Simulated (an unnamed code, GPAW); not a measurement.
**Ballistic transport through a Na chain with CO on top of one atom, from relaxation to T(E)**

Aim: the conductance of a Na chain with CO on top of one atom after relaxation, and whether geometry, basis or functional moves it most.

Method: unnamed-code plane waves; relaxation of the junction with the lead ends held, in the first sound run; inputs show where later runs differ, in GPAW 26.7.0 and the unnamed code.

### Step 1. Starting point

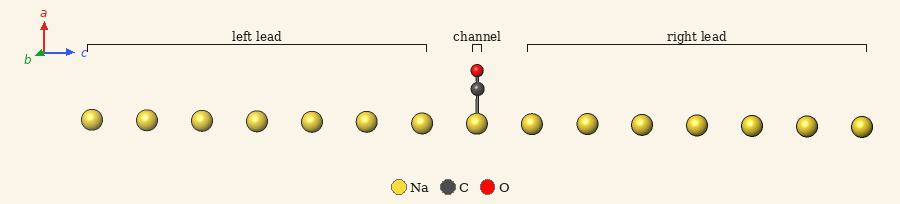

Start, viewed from the side, with the c axis across the page; sodium yellow, carbon dark grey, oxygen red.

The cell holds 17 atoms: 15 Na, 1 C and 1 O. Cell: a = 9.000 Å, b = 9.000 Å, c = 49.500 Å, α = 90.0°, β = 90.0°, γ = 90.0°. Regions: left lead, 7 atoms (7 Na); channel, 3 atoms (1 Na, 1 C and 1 O); right lead, 7 atoms (7 Na). Vacuum lies along a and b. The structure is stacked along c, and the current runs across the ab planes.

### Step 2. Relaxing the atoms

Transmission follows bond lengths closely, so the atoms between the held lead ends are relaxed first, from a slightly shaken start that lets symmetry break.

input.yaml

```yaml
crystal:
  lattice:
    - [9.0, 0.0, 0.0]
    - [0.0, 9.0, 0.0]
    - [0.0, 0.0, 49.5]
  atoms:
    - { symbol: Na, position: [0.5, 0.5, 0.0333333333] }
    - { symbol: Na, position: [0.5, 0.5, 0.1] }
    - { symbol: Na, position: [0.5, 0.5, 0.1666666667] }
    - { symbol: Na, position: [0.5, 0.5, 0.2333333333] }
    - { symbol: Na, position: [0.5, 0.5, 0.3] }
    - { symbol: Na, position: [0.5036708748, 0.5011281043, 0.3663394112] }
    - { symbol: Na, position: [0.4957991938, 0.4936845958, 0.4333446293] }
    - { symbol: Na, position: [0.4972981097, 0.4970928135, 0.499865473] }
    - { symbol: C, position: [0.7269605129, 0.4924107239, 0.5005606949] }
    - { symbol: O, position: [0.84926607, 0.506198747, 0.5003579201] }
    - { symbol: Na, position: [0.4984271849, 0.5044766551, 0.5666792645] }
    - { symbol: Na, position: [0.5023030699, 0.5003574236, 0.6339978978] }
    - { symbol: Na, position: [0.5, 0.5, 0.7] }
    - { symbol: Na, position: [0.5, 0.5, 0.7666666667] }
    - { symbol: Na, position: [0.5, 0.5, 0.8333333333] }
    - { symbol: Na, position: [0.5, 0.5, 0.9] }
    - { symbol: Na, position: [0.5, 0.5, 0.9666666667] }
kpoints:
  mp_grid: { grid: [1, 1, 2] }
hamiltonian:
  xc: pbe
scf:
  occupations: { method: fermi_dirac, width: 0.1 }
relax:
  f_tol: 0.03
  max_steps: 80
  constraints: [{ sites: [0, 1, 2, 3, 4, 12, 13, 14, 15, 16] }]
```

Command:

```bash
dft run input.yaml --threads 4 --pin off --max-ram 8192MiB --backend cpu --events-out ev --progress --plain --runs-dir out
```

Numbers of over 12 decimals in the logs are rounded to 6 here.

The log of the run:

```text
Engine: dft, x86_64-unknown-linux-gnu
Pseudopotentials: kind: paw
Pseudopotential: Na, paw, valence charge 9, recommended cutoff 420 eV (normal), Na.paw
Pseudopotential: C, paw, valence charge 4, recommended cutoff 420 eV (normal), C.paw
Pseudopotential: O, paw, valence charge 6, recommended cutoff 420 eV (normal), O.paw
Functional definition: PBE
  parameter kappa = 0.804
  parameter beta = 0.066725
  exchange = pbe_x(kappa = kappa, mu = beta*pi^2/3)
  correlation = pbe_c(beta = beta)
Crystal: 17 atoms, lattice volume = 4009.500 Å³
Basis set: ecut = 420 eV, 78353 PW (Γ), exchange–correlation on 128×128×720 points (8 copies of the dense FFT grid, shifted against one another)
Bands: 90, of which v1, the nominal top of the filled ones, is band 73 counted from 1 (72 counted from 0)
Symmetry: 1 space group operations
Space group: P1 (ITA 1), of the structure as read, at distance tolerance 1.6e-4 Å
k-points: 2
Non-local potential: Na, projectors of the file, l = 0: 3, l = 1: 2, l = 2: 1
Non-local potential: C, projectors of the file, l = 0: 2, l = 1: 2, l = 2: 1
Non-local potential: O, projectors of the file, l = 0: 2, l = 1: 2, l = 2: 1
PAW form: soft (Blöchl's): semilocal exchange-correlation on the pseudo side does not see the compensation charge
PAW one-centre angular grid: Na, 110 points (default); XC on 64 Gauss nodes
PAW one-centre angular grid: C, 110 points (default); XC on 64 Gauss nodes
PAW one-centre angular grid: O, 110 points (default); XC on 64 Gauss nodes
Initial density: superposition of atomic densities (neutral atoms: chi_scale 0, normalization atom), corrected by the library's trained network
Initial wavefunctions: pseudopotential atomic-orbital guess
Functional: x = pbe(κ = 0.804, μ = 0.219515), c = pbe(β = 0.066725)
SCF iter   1: F=—  HF=-23104.064083 eV  |F-HF|=—  |Δ(HF+E_count)|=         —  Δρ=1.78e-3  dr2=8.95e-1  ethr=1.77e-3  ⟨swp⟩=19.0  Hψ=1045  notcnv=0
preconditioner: auto → LDOS  [metal: Δε(μ)=0.069 eV  Ē_g=2.031 eV  σ=0.100 eV  W_gap=0.17  n_scr=260 (ndim 8)  ℏωp=2.3 eV  f_vac=0.662  D(μ)=9.18/eV (n_scr^D=10)  β→1.0]
SCF iter   2: F=—  HF=-23104.015530 eV  |F-HF|=—  |Δ(HF+E_count)|=   4.86e-2  Δρ=1.49e-3  dr2=1.08e0  ethr=6.17e-4  ⟨swp⟩=7.0  Hψ=382  notcnv=0
SCF iter   3: F=—  HF=-23103.987452 eV  |F-HF|=—  |Δ(HF+E_count)|=   2.81e-2  Δρ=5.49e-4  dr2=4.40e-2  ethr=6.17e-4  ⟨swp⟩=3.5  Hψ=257  notcnv=0
SCF iter   4: F=—  HF=-23103.980441 eV  |F-HF|=—  |Δ(HF+E_count)|=   7.01e-3  Δρ=2.31e-4  dr2=1.83e-2  ethr=3.03e-5  ⟨swp⟩=2.0  Hψ=213  notcnv=0
SCF iter   5: F=—  HF=-23103.982818 eV  |F-HF|=—  |Δ(HF+E_count)|=   2.38e-3  Δρ=9.94e-5  dr2=3.29e-3  ethr=1.26e-5  ⟨swp⟩=2.0  Hψ=220  notcnv=0
SCF iter   6: F=—  HF=-23103.983187 eV  |F-HF|=—  |Δ(HF+E_count)|=   3.69e-4  Δρ=3.92e-5  dr2=1.30e-4  ethr=2.27e-6  ⟨swp⟩=2.0  Hψ=186  notcnv=0
SCF iter   7: F=-23103.983202 eV  HF=-23103.983200 eV  |F-HF|=1.65e-6  |Δ(HF+E_count)|=   1.30e-5  Δρ=6.63e-6  dr2=4.10e-6  ethr=1.55e-8  ⟨swp⟩=4.0  Hψ=600  notcnv=0
SCF 1 converged in 7 iterations: F = -23103.983202 eV  dr2 = 4.10e-6
  greatest PAW one-centre occupation: 0.999 electrons in one spin orbital (limit 2), on the Na atom at site 7 (counted from 0), in its partial waves of l = 0
relax step   1: F+E_penalty+E_count = -23103.98320207 eV  Δ(F+E_penalty+E_count) = +0.000e0 eV  max|allowed force component| = 4.883e0 eV/Å  Δτ_max = 0.0000 Å  (7 SCF iters, dr2 threshold 2.25e-5 eV, accepted)
Initial density: handed on by an earlier stage of this run
Initial wavefunctions: those handed on with the density
iter 1 solved again at ethr=1.16e-4 eV; its pass at ethr=3.10e-3 eV (dr2=1.68e-1 eV) is discarded
SCF iter   1: F=—  HF=-23104.365842 eV  |F-HF|=—  |Δ(HF+E_count)|=         —  Δρ=3.07e-3  dr2=1.75e-1  ethr=1.16e-4  ⟨swp⟩=1.0  Hψ=637  notcnv=0
preconditioner: auto → LDOS  [metal: Δε(μ)=0.049 eV  Ē_g=1.983 eV  σ=0.100 eV  W_gap=0.12  n_scr=260 (ndim 8)  ℏωp=2.3 eV  f_vac=0.657  D(μ)=9.92/eV (n_scr^D=10)  β→1.0]
SCF iter   2: F=—  HF=-23104.335430 eV  |F-HF|=—  |Δ(HF+E_count)|=   3.04e-2  Δρ=1.16e-3  dr2=5.02e-2  ethr=1.16e-4  ⟨swp⟩=3.0  Hψ=338  notcnv=0
SCF iter   3: F=—  HF=-23104.332498 eV  |F-HF|=—  |Δ(HF+E_count)|=   2.93e-3  Δρ=1.81e-4  dr2=1.18e-3  ethr=3.46e-5  ⟨swp⟩=3.0  Hψ=360  notcnv=0
SCF iter   4: F=—  HF=-23104.332532 eV  |F-HF|=—  |Δ(HF+E_count)|=   3.41e-5  Δρ=3.70e-5  dr2=1.01e-4  ethr=8.16e-7  ⟨swp⟩=2.0  Hψ=302  notcnv=0
SCF iter   5: F=—  HF=-23104.333068 eV  |F-HF|=—  |Δ(HF+E_count)|=   5.35e-4  Δρ=1.59e-5  dr2=1.48e-5  ethr=6.94e-8  ⟨swp⟩=3.0  Hψ=309  notcnv=0
SCF iter   6: F=—  HF=-23104.333172 eV  |F-HF|=—  |Δ(HF+E_count)|=   1.04e-4  Δρ=5.06e-6  dr2=3.29e-6  ethr=1.02e-8  ⟨swp⟩=4.0  Hψ=477  notcnv=0
SCF iter   7: F=-23104.333179 eV  HF=-23104.333179 eV  |F-HF|=3.18e-7  |Δ(HF+E_count)|=   6.85e-6  Δρ=1.79e-6  dr2=3.25e-7  ethr=2.27e-9  ⟨swp⟩=2.0  Hψ=508  notcnv=0
SCF 2 converged in 7 iterations: F = -23104.333179 eV  dr2 = 3.25e-7
  greatest PAW one-centre occupation: 0.999 electrons in one spin orbital (limit 2), on the Na atom at site 6 (counted from 0), in its partial waves of l = 0
relax step   2: F+E_penalty+E_count = -23104.33317925 eV  Δ(F+E_penalty+E_count) = -3.500e-1 eV  max|allowed force component| = 1.111e0 eV/Å  Δτ_max = 0.1166 Å  (7 SCF iters, dr2 threshold 1.00e-4 eV, accepted)
SCF iter   1: F=—  HF=-23104.489769 eV  |F-HF|=—  |Δ(HF+E_count)|=         —  Δρ=3.05e-3  dr2=1.64e-1  ethr=1.51e-3  ⟨swp⟩=7.0  Hψ=491  notcnv=0
preconditioner: auto → LDOS  [metal: Δε(μ)=0.085 eV  Ē_g=1.992 eV  σ=0.100 eV  W_gap=0.21  n_scr=260 (ndim 8)  ℏωp=2.3 eV  f_vac=0.656  D(μ)=9.68/eV (n_scr^D=10)  β→1.0]
SCF iter   2: F=—  HF=-23104.471682 eV  |F-HF|=—  |Δ(HF+E_count)|=   1.81e-2  Δρ=1.09e-3  dr2=4.85e-2  ethr=1.13e-4  ⟨swp⟩=2.0  Hψ=356  notcnv=0
SCF iter   3: F=—  HF=-23104.465093 eV  |F-HF|=—  |Δ(HF+E_count)|=   6.59e-3  Δρ=2.08e-4  dr2=1.28e-3  ethr=3.34e-5  ⟨swp⟩=2.0  Hψ=330  notcnv=0
SCF iter   4: F=—  HF=-23104.466033 eV  |F-HF|=—  |Δ(HF+E_count)|=   9.40e-4  Δρ=4.33e-5  dr2=1.92e-4  ethr=8.83e-7  ⟨swp⟩=3.0  Hψ=309  notcnv=0
SCF iter   5: F=—  HF=-23104.466360 eV  |F-HF|=—  |Δ(HF+E_count)|=   3.27e-4  Δρ=2.24e-5  dr2=3.19e-5  ethr=1.32e-7  ⟨swp⟩=2.0  Hψ=304  notcnv=0
SCF iter   6: F=-23104.466371 eV  HF=-23104.466370 eV  |F-HF|=1.08e-6  |Δ(HF+E_count)|=   9.83e-6  Δρ=4.72e-6  dr2=1.20e-6  ethr=2.20e-8  ⟨swp⟩=4.0  Hψ=481  notcnv=0
SCF 3 converged in 6 iterations: F = -23104.466371 eV  dr2 = 1.20e-6
[...]
relax step  24: F+E_penalty+E_count = -23104.69377554 eV  Δ(F+E_penalty+E_count) = -1.370e-3 eV  max|allowed force component| = 1.978e-1 eV/Å  Δτ_max = 0.1456 Å  (5 SCF iters, dr2 threshold 1.43e-5 eV, accepted)
relax step  25: F+E_penalty+E_count = -23104.69401144 eV  Δ(F+E_penalty+E_count) = -2.359e-4 eV  max|allowed force component| = 4.487e-1 eV/Å  Δτ_max = 0.1917 Å  (5 SCF iters, dr2 threshold 3.91e-5 eV, accepted)
relax step  26: F+E_penalty+E_count = -23104.69656928 eV  Δ(F+E_penalty+E_count) = -2.558e-3 eV  max|allowed force component| = 2.783e-1 eV/Å  Δτ_max = 0.1579 Å  (5 SCF iters, dr2 threshold 1.00e-4 eV, accepted)
relax step  27: F+E_penalty+E_count = -23104.69887739 eV  Δ(F+E_penalty+E_count) = -2.308e-3 eV  max|allowed force component| = 3.607e-1 eV/Å  Δτ_max = 0.1816 Å  (5 SCF iters, dr2 threshold 2.98e-5 eV, accepted)
relax step  28: F+E_penalty+E_count = -23104.69835215 eV  Δ(F+E_penalty+E_count) = +5.252e-4 eV  max|allowed force component| = 5.512e-1 eV/Å  Δτ_max = 0.1958 Å  (5 SCF iters, dr2 threshold 5.00e-5 eV, rejected (line search))
relax step  29: F+E_penalty+E_count = -23104.70185199 eV  Δ(F+E_penalty+E_count) = -2.975e-3 eV  max|allowed force component| = 1.921e-2 eV/Å  Δτ_max = 0.0979 Å  (7 SCF iters, accepted)
relax step  30: F+E_penalty+E_count = -23104.70332333 eV  Δ(F+E_penalty+E_count) = -1.471e-3 eV  max|allowed force component| = 5.923e-2 eV/Å  Δτ_max = 0.0971 Å  (7 SCF iters, accepted)
relax step  31: F+E_penalty+E_count = -23104.70386239 eV  Δ(F+E_penalty+E_count) = -5.391e-4 eV  max|allowed force component| = 2.973e-1 eV/Å  Δτ_max = 0.1464 Å  (7 SCF iters, accepted)
relax step  32: F+E_penalty+E_count = -23104.70617982 eV  Δ(F+E_penalty+E_count) = -2.317e-3 eV  max|allowed force component| = 1.601e-1 eV/Å  Δτ_max = 0.1443 Å  (5 SCF iters, dr2 threshold 8.84e-5 eV, accepted)
relax step  33: F+E_penalty+E_count = -23104.70717977 eV  Δ(F+E_penalty+E_count) = -9.999e-4 eV  max|allowed force component| = 4.175e-2 eV/Å  Δτ_max = 0.1349 Å  (5 SCF iters, dr2 threshold 7.43e-6 eV, accepted)
relax step  34: F+E_penalty+E_count = -23104.70758993 eV  Δ(F+E_penalty+E_count) = -4.102e-4 eV  max|allowed force component| = 3.069e-1 eV/Å  Δτ_max = 0.1852 Å  (7 SCF iters, accepted)
relax step  35: F+E_penalty+E_count = -23104.70888596 eV  Δ(F+E_penalty+E_count) = -1.296e-3 eV  max|allowed force component| = 4.487e-2 eV/Å  Δτ_max = 0.0309 Å  (4 SCF iters, dr2 threshold 6.41e-6 eV, accepted)
relax step  36: F+E_penalty+E_count = -23104.70893347 eV  Δ(F+E_penalty+E_count) = -4.751e-5 eV  max|allowed force component| = 4.026e-2 eV/Å  Δτ_max = 0.0054 Å  (4 SCF iters, accepted)
relax step  37: F+E_penalty+E_count = -23104.70865320 eV  Δ(F+E_penalty+E_count) = +2.803e-4 eV  max|allowed force component| = 4.415e-2 eV/Å  Δτ_max = 0.1987 Å  (7 SCF iters, rejected (line search))
relax step  38: F+E_penalty+E_count = -23104.70967723 eV  Δ(F+E_penalty+E_count) = -7.438e-4 eV  max|allowed force component| = 4.486e-2 eV/Å  Δτ_max = 0.0964 Å  (7 SCF iters, accepted)
relax step  39: F+E_penalty+E_count = -23104.71002137 eV  Δ(F+E_penalty+E_count) = -3.441e-4 eV  max|allowed force component| = 3.171e-2 eV/Å  Δτ_max = 0.0487 Å  (5 SCF iters, dr2 threshold 1.62e-6 eV, accepted)
relax step  40: F+E_penalty+E_count = -23104.71050971 eV  Δ(F+E_penalty+E_count) = -4.883e-4 eV  max|allowed force component| = 9.571e-3 eV/Å  Δτ_max = 0.0946 Å  (7 SCF iters, accepted)
SCF iter   1: F=—  HF=-23104.719305 eV  |F-HF|=—  |Δ(HF+E_count)|=         —  Δρ=2.15e-3  dr2=5.94e-2  ethr=3.46e-4  ⟨swp⟩=4.0  Hψ=460  notcnv=0
preconditioner: auto → LDOS  [metal: Δε(μ)=0.198 eV  Ē_g=1.946 eV  σ=0.100 eV  W_gap=0.46  n_scr=260 (ndim 8)  ℏωp=2.3 eV  f_vac=0.648  D(μ)=9.61/eV (n_scr^D=10)  β→1.0]
SCF iter   2: F=—  HF=-23104.712753 eV  |F-HF|=—  |Δ(HF+E_count)|=   6.55e-3  Δρ=5.63e-4  dr2=1.84e-2  ethr=4.10e-5  ⟨swp⟩=2.0  Hψ=319  notcnv=0
SCF iter   3: F=—  HF=-23104.710794 eV  |F-HF|=—  |Δ(HF+E_count)|=   1.96e-3  Δρ=1.14e-4  dr2=1.84e-3  ethr=1.27e-5  ⟨swp⟩=2.0  Hψ=295  notcnv=0
SCF iter   4: F=—  HF=-23104.710804 eV  |F-HF|=—  |Δ(HF+E_count)|=   1.07e-5  Δρ=5.04e-5  dr2=1.23e-4  ethr=1.27e-6  ⟨swp⟩=2.0  Hψ=292  notcnv=0
SCF iter   5: F=—  HF=-23104.710853 eV  |F-HF|=—  |Δ(HF+E_count)|=   4.86e-5  Δρ=7.56e-6  dr2=2.88e-6  ethr=8.51e-8  ⟨swp⟩=2.0  Hψ=306  notcnv=0
SCF iter   6: F=—  HF=-23104.710799 eV  |F-HF|=—  |Δ(HF+E_count)|=   5.36e-5  Δρ=2.14e-6  dr2=4.71e-7  ethr=1.99e-9  ⟨swp⟩=3.0  Hψ=313  notcnv=0
SCF iter   7: F=-23104.710800 eV  HF=-23104.710800 eV  |F-HF|=2.07e-8  |Δ(HF+E_count)|=   1.07e-6  Δρ=8.15e-7  dr2=4.04e-8  ethr=6.90e-11  ⟨swp⟩=6.0  Hψ=634  notcnv=0
SCF 41 converged in 7 iterations: F = -23104.710800 eV  dr2 = 4.04e-8
relax step  41: F+E_penalty+E_count = -23104.71080021 eV  Δ(F+E_penalty+E_count) = -2.905e-4 eV  max|allowed force component| = 1.069e-2 eV/Å  Δτ_max = 0.0779 Å  (7 SCF iters, accepted)
SCF converged after 7 iterations
Free energy (F): -23104.710800 eV
Harris-Foulkes:  -23104.710800 eV  (|F-HF|=2.07e-8)
Internal energy: -23104.383830 eV  (E = F + TS)
E sigma→0 (E₀):  -23104.547315 eV
Entropy (-TS):   -0.326970 eV (-19.234 meV/atom)
Fermi energy:    -2.242799 eV
--- Per-component energies (eV) ---
  E_band       = -4347.984634
  E_kinetic    = 2048.483544
  E_local      = -33805.386392  (includes V_loc(G=0)·N_el)
  E_nonlocal   = 1803.339887
  E_hartree    = 13559.619167
  E_xc         = -680.696548
  E_vxc        = -870.536423  (∫ρ·V_xc dr)
  E_paw        = -4205.061681  (= ΣΔE_a)
  E_vpaw       = -643.130317  (= ΣTr[D̂ρ^β])
  E_aug_tail   = 0.001958  (compensation charges beyond the density's cutoff)
  E_ewald      = -1824.683765
  E_smearing   = -0.326970  (= −TS)
  E_closure    = -0.000000  (closes the sum)
  Σ components = -23104.710800   (vs F -23104.710800, Δ=0.00e0)
--- Forces (eV/Å), atoms counted from 1 ---
  atom   1  Na     0.00000074    -0.00000019    -0.00203286
  atom   2  Na    -0.00000018    -0.00000007     0.00298681
  atom   3  Na    -0.00009651     0.00003404    -0.00565498
  atom   4  Na     0.00087235    -0.00029449     0.01125512
  atom   5  Na    -0.00043127     0.00012951     0.14978337
  atom   6  Na    -0.00167936    -0.00112296     0.00286736
  atom   7  Na     0.00153497    -0.00042993    -0.00175807
  atom   8  Na    -0.00763347     0.00042277    -0.00091640
  atom   9  C      0.01068698     0.00130693     0.00522460
  atom  10  O     -0.00564685     0.00148170    -0.00196426
  atom  11  Na     0.00202123     0.00037250     0.00143482
  atom  12  Na     0.00042255    -0.00055883    -0.00151417
  atom  13  Na    -0.00088936    -0.00110005    -0.15294261
  atom  14  Na     0.00093966    -0.00046575    -0.01160902
  atom  15  Na    -0.00009792     0.00007174     0.00592156
  atom  16  Na    -0.00000080    -0.00000132    -0.00315734
  atom  17  Na     0.00000098    -0.00000046     0.00209061
  max |Σ_I F_I| component: 1.55e-4 eV/Å
--- Relaxed structure (41 steps of the walk, 37 accepted, 0 SCFs on fresh bases) ---
  F+E_penalty+E_count = -23104.71080021 eV   max|allowed force component| = 1.069e-2 eV/Å
  atoms:
    - { symbol: Na, position: [0.5, 0.5, 0.0333333333] }
    - { symbol: Na, position: [0.5, 0.5, 0.1] }
    - { symbol: Na, position: [0.5, 0.5, 0.1666666667] }
    - { symbol: Na, position: [0.5, 0.5, 0.2333333333] }
    - { symbol: Na, position: [0.5, 0.5, 0.300000] }
    - { symbol: Na, position: [0.511853, 0.495721, 0.374421] }
    - { symbol: Na, position: [0.445210, 0.516458, 0.446871] }
    - { symbol: Na, position: [0.675197, 0.429965, 0.500794] }
    - { symbol: C, position: [0.935183, 0.424712, 0.525713] }
    - { symbol: O, position: [1.021823, 0.462243, 0.541232] }
    - { symbol: Na, position: [0.431461, 0.506805, 0.553354] }
    - { symbol: Na, position: [0.512579, 0.490399, 0.625370] }
    - { symbol: Na, position: [0.5, 0.5, 0.700000] }
    - { symbol: Na, position: [0.5, 0.5, 0.766667] }
    - { symbol: Na, position: [0.5, 0.5, 0.8333333333] }
    - { symbol: Na, position: [0.5, 0.5, 0.900000] }
    - { symbol: Na, position: [0.5, 0.5, 0.966667] }
```

It took 4.8 min on 4 threads of Intel Xeon Platinum 8488C (Sapphire Rapids), shared host; peak memory 3.9 GiB; 18 min of CPU time.

This run has no spin polarisation although its electron count is odd.

The steps of the relaxation (22 of 41):

| step | energy less that of the first step (eV) | largest force component (eV/Å) |
| --- | --- | --- |
| 1 | 0.0000 | 4.8834 |
| 3 | -0.4832 | 0.6849 |
| 5 | -0.5487 | 1.2800 |
| 7 | -0.6332 | 0.8263 |
| 9 | -0.6846 | 0.0972 |
| 11 | -0.6729 | 1.4386 |
| 12 | -0.6927 | 0.6513 |
| 14 | -0.6995 | 0.0166 |
| 16 | -0.7040 | 0.0912 |
| 18 | -0.7060 | 0.0381 |
| 20 | -0.7073 | 0.1176 |
| 22 | -0.7083 | 0.1046 |
| 24 | -0.7106 | 0.1978 |
| 26 | -0.7134 | 0.2783 |
| 28 | -0.7151 | 0.5512 |
| 30 | -0.7201 | 0.0592 |
| 31 | -0.7207 | 0.2973 |
| 33 | -0.7240 | 0.0418 |
| 35 | -0.7257 | 0.0449 |
| 37 | -0.7255 | 0.0441 |
| 39 | -0.7268 | 0.0317 |
| 41 | -0.7276 | 0.0107 |

Relaxation steps 11, 21, 28, 37 were tried and not accepted.

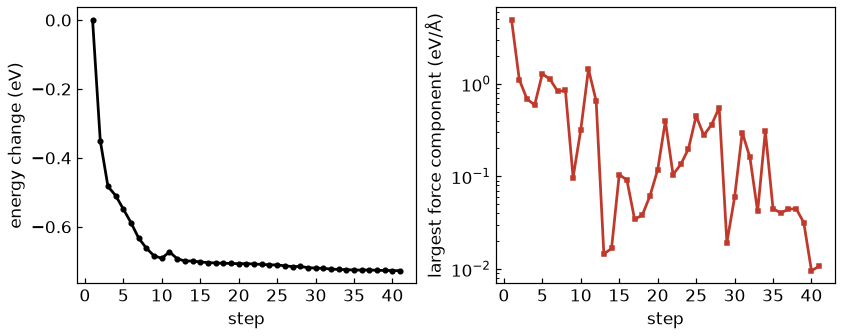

Energy and largest force along the relaxation.

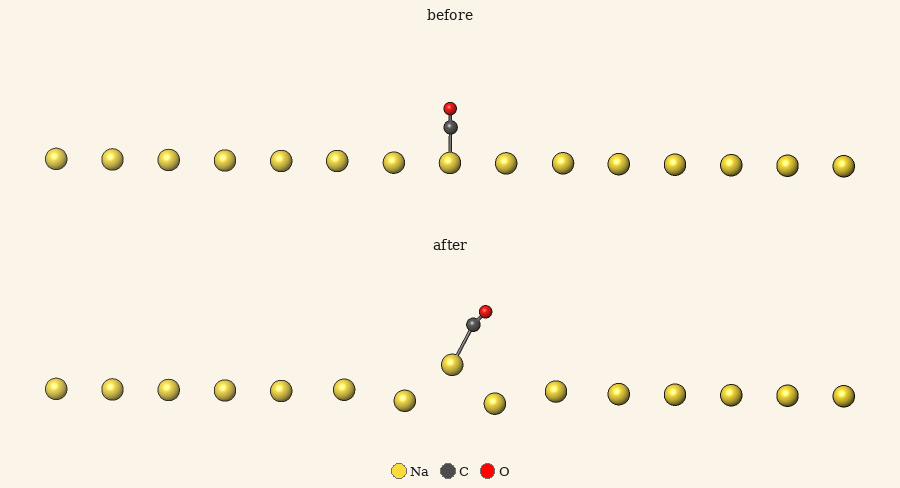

The structure before and after the relaxation, drawn at the same scale.

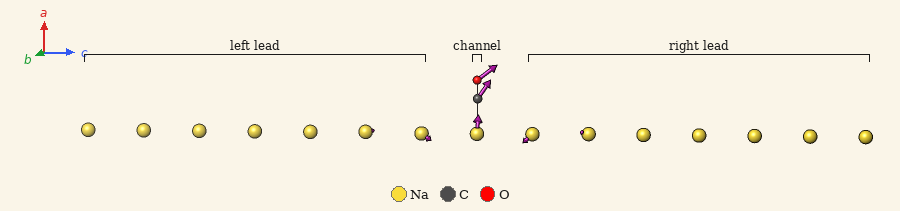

Displacements in the relaxation, scaled; the longest in the cell stands for 2.58 Å.

The atoms that moved most (Å):

```
atom      dx      dy      dz  length
 O10   1.553  -0.396   2.023   2.581
  C9   1.874  -0.609   1.245   2.331
 Na8   1.601  -0.604   0.046   1.712
Na11  -0.603   0.021  -0.660   0.894
 Na7  -0.455   0.205   0.670   0.835
Na12   0.092  -0.090  -0.427   0.446
 Na6   0.074  -0.049   0.400   0.410
```

Numbers from this step:

```
free energy         : -23104.7108 eV
smearing term TS    : 0.3270 eV
symmetry operations : 1
```

The relaxation lowered the energy of the cell by 0.728 eV.

[end of part 1 of 4]

[Logs are printed without paths, hosts, clocks, repeated set-up lines and the standing remarks that a program may print on its own settings, such as how far it seeks lower states.]

[Hosts, paths, dates, database ids (printed as entryN), source tags and the programs' standing remarks are cut or masked in the printed files.]
